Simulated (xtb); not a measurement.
# C2H7AsSi (SMILES C1C[AsH][SiH2]1) at GFN1-xTB

What is the vertical ionisation energy of C2H7AsSi at GFN1-xTB? 

Program for the calculation: xtb 6.7.1.

5 further runs of the same task are left out: 5 set aside as unsound or not needed.

**1. The system as given**

C2H7AsSi has 11 atoms, charge 0, and is taken as a singlet. As SMILES, `C1C[AsH][SiH2]1`. Geometry: a GFN2-xTB relaxation, a rough one for these elements and not checked as a minimum.

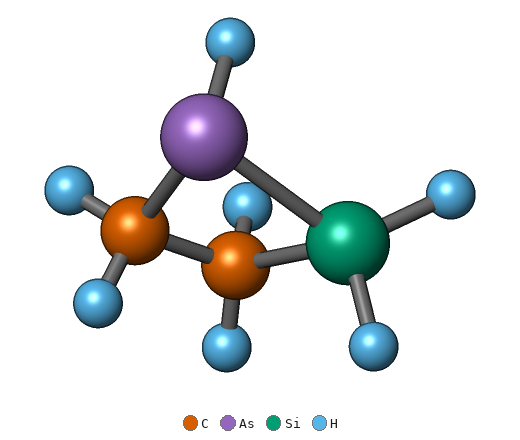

Viewed from a chosen angle; carbon orange, arsenic purple, silicon teal, hydrogen blue.

**2. Energy and gradient at GFN1-xTB**

xcontrol reads:

```
$chrg 0
$spin 0
$end
```

struc.xyz reads:

```xyz
11
C2H7AsSi
C     -0.428670     0.613070    -0.552900
C     -0.742270     0.360380     0.931130
As     0.737490    -0.872340     1.483260
Si     0.645120    -0.937770    -0.867580
H     -1.323370     0.763760    -1.159190
H      0.181640     1.512330    -0.654070
H     -0.837490     1.272260     1.525630
H     -1.687030    -0.184180     1.029780
H      1.797010     0.206900     1.418050
H     -0.151110    -2.041490    -1.424830
H      1.808690    -0.692920    -1.729280
```

Run with:

```sh
$ xtb --grad --gfn 1 --input xcontrol --parallel 1 -- struc.xyz > xtb.out 2> xtb.err
```

Standard output (excerpt; [...] marks lines left out):

```text
* xtb version 6.7.1
[...]
          :  # basis functions                  42          :
[...]
          :  # electrons                        24          :
[...]
          :  Hamiltonian                  GFN1-xTB          :
[...]
          :  net charge                          0          :
          :  unpaired electrons                  0          :
[...]
   *** convergence criteria satisfied after 12 iterations ***
[...]
         ::                     SUMMARY                     ::
         :::::::::::::::::::::::::::::::::::::::::::::::::::::
         :: total energy             -12.191317518473 Eh    ::
         :: gradient norm              0.023754092991 Eh/a0 ::
         :: HOMO-LUMO gap              4.245620959707 eV    ::
         ::.................................................::
         :: SCC energy               -12.305453444190 Eh    ::
         :: -> electrostatic           0.004194063090 Eh    ::
         :: repulsion energy           0.118418579877 Eh    ::
         :: dispersion energy         -0.004282654160 Eh    ::
         :: halogen bond corr.         0.000000000000 Eh    ::
         :: add. restraining           0.000000000000 Eh    ::
         :: total charge               0.000000000000 e     ::
         :::::::::::::::::::::::::::::::::::::::::::::::::::::
[...]
        12        2.0000           -0.3814321             -10.3793 (HOMO)
        13                         -0.2254084              -6.1337 (LUMO)
[...]
     #   Z sym  total        # sym  WBO       # sym  WBO       # sym  WBO
 ---------------------------------------------------------------------------
     1   6 C    3.955 --     4 Si   1.056     2 C    0.985     5 H    0.952
                             6 H    0.938
     2   6 C    3.995 --     1 C    0.985     7 H    0.982     8 H    0.981
                             3 As   0.937     4 Si   0.102
     3  33 As   2.972 --     4 Si   1.053     2 C    0.937     9 H    0.928
     4  14 Si   4.222 --     1 C    1.056     3 As   1.053    10 H    0.925
                            11 H    0.920     2 C    0.102
     5   1 H    1.005 --     1 C    0.952
     6   1 H    1.003 --     1 C    0.938
     7   1 H    1.005 --     2 C    0.982
     8   1 H    1.005 --     2 C    0.981
     9   1 H    1.004 --     3 As   0.928
    10   1 H    0.993 --     4 Si   0.925
[...]
          | TOTAL ENERGY              -12.191317518473 Eh   |
          | GRADIENT NORM               0.023754092991 Eh/α |
          | HOMO-LUMO GAP               4.245620959707 eV   |
           -------------------------------------------------
[...]
```

Standard error:

```text
normal termination of xtb
```

Wall time 0.051 s (1 thread of Intel Xeon Platinum 8259CL at 2.50GHz (Skylake/Cascade Lake), shared host).

**3. The doublet cation**

struc.tmol reads:

```
$coord
     -0.810068897843      1.158534395224     -1.044829574306  c
     -1.402687010526      0.681019500793      1.759580686423  c
      1.393654119650     -1.648483687556      2.802955171612  as
      1.219100117519     -1.772128467890     -1.639488591203  si
     -2.500806861546      1.443297224944     -2.190551626405  h
      0.343249853277      2.857889510055     -1.236013166334  h
     -1.582626732113      2.404222959316      2.883022867513  h
     -3.188024664027     -0.348049757634      1.946002168617  h
      3.395856743214      0.390984335185      2.679726131026  h
     -0.285556514692     -3.857856986162     -2.692538474151  h
      3.417928744349     -1.309429026276     -3.267865592793  h
$end
```

Run with:

```sh
$ xtb struc.tmol -c 1 --uhf 1 --gfn 1 --grad > run.log 2> xtb.err
```

Standard output (excerpt; [...] marks lines left out):

```text
* xtb version 6.7.1
[...]
          :  # basis functions                  42          :
[...]
          :  # electrons                        23          :
[...]
          :  Hamiltonian                  GFN1-xTB          :
[...]
          :  net charge                          1          :
          :  unpaired electrons                  1          :
[...]
   *** convergence criteria satisfied after 14 iterations ***
[...]
         ::                     SUMMARY                     ::
         :::::::::::::::::::::::::::::::::::::::::::::::::::::
         :: total energy             -11.698819404936 Eh    ::
         :: gradient norm              0.038830647990 Eh/a0 ::
         :: HOMO-LUMO gap              4.425748777451 eV    ::
         ::.................................................::
         :: SCC energy               -11.812955330649 Eh    ::
         :: -> electrostatic           0.103944832990 Eh    ::
         :: repulsion energy           0.118418579873 Eh    ::
         :: dispersion energy         -0.004282654160 Eh    ::
         :: halogen bond corr.         0.000000000000 Eh    ::
         :: add. restraining           0.000000000000 Eh    ::
         :: total charge               1.000000000000 e     ::
         :::::::::::::::::::::::::::::::::::::::::::::::::::::
[...]
        12        1.0000           -0.6054120             -16.4741 (HOMO)
        13                         -0.4427687             -12.0483 (LUMO)
[...]
          | TOTAL ENERGY              -11.698819404936 Eh   |
          | GRADIENT NORM               0.038830647990 Eh/α |
          | HOMO-LUMO GAP               4.425748777451 eV   |
           -------------------------------------------------
[...]
```

Standard error:

```text
normal termination of xtb
```

Wall time 0.052 s (1 thread of Intel Xeon Platinum 8259CL at 2.50GHz (Skylake/Cascade Lake), shared host).

**4. What came out**

Level: GFN1-xTB.

| quantity | value |
| --- | --- |
| singlet C2H7AsSi: total energy | -12.19132 Eh |
| singlet C2H7AsSi: dipole moment | 1.05 D |
| singlet C2H7AsSi: HOMO energy | -10.38 eV |
| singlet C2H7AsSi: LUMO energy | -6.13 eV |
| singlet C2H7AsSi: HOMO–LUMO gap | 4.25 eV |
| singlet C2H7AsSi: dispersion energy | -11.24 kJ/mol |
| singlet C2H7AsSi: largest force on an atom | 0.783 eV/Å |
| doublet cation: total energy | -11.69882 Eh |
| doublet cation: HOMO energy (partly filled) | -16.47 eV |
| doublet cation: LUMO energy | -12.05 eV |
| doublet cation: dispersion energy | -11.24 kJ/mol |
| doublet cation: largest force on an atom | 1.283 eV/Å |
| vertical ionisation energy (to the doublet cation) | 13.402 eV |

**Reading.** Removing an electron at fixed nuclei costs 13.40 eV (309 kcal/mol). The largest force (singlet C2H7AsSi) is 0.78 eV/Å: the shape isn't a stationary point for this species at this level. xTB total energies overstate such differences by several eV unless an empirical shift is taken off; none is applied here. Mulliken charges (singlet C2H7AsSi) run from -0.16 on C1 to +0.19 on Si4.
